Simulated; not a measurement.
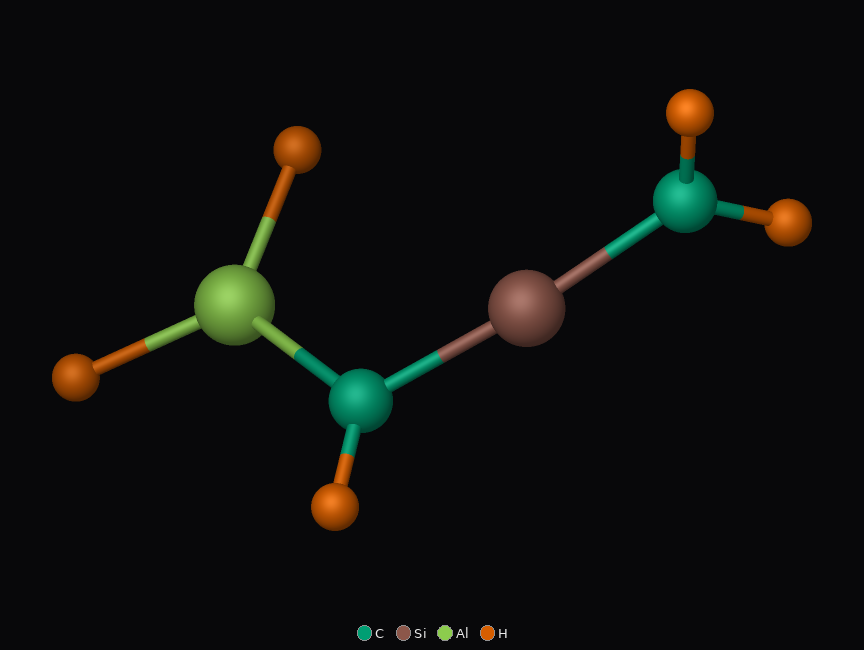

The geometry was computed by an optimisation with PBE0-D4/def2-TZVP. No frequency run is at hand to confirm it as a minimum. Method: RKS PBE0-D4/def2-TZVPP.

Computed properties:

The species is C₂H₅AlSi.
- HOMO energy (Kohn–Sham orbital): −6.78 eV
- LUMO energy (Kohn–Sham orbital): −1.54 eV
- HOMO–LUMO gap: 5.24 eV
- dispersion correction: −16.4 kJ/mol

Timing: the PBE0-D4/def2-TZVPP run behind this (9 atoms in its input) took 7 s (wall time) on 2 threads of Arm Neoverse V2. The host was shared with other jobs. The program was a development build.
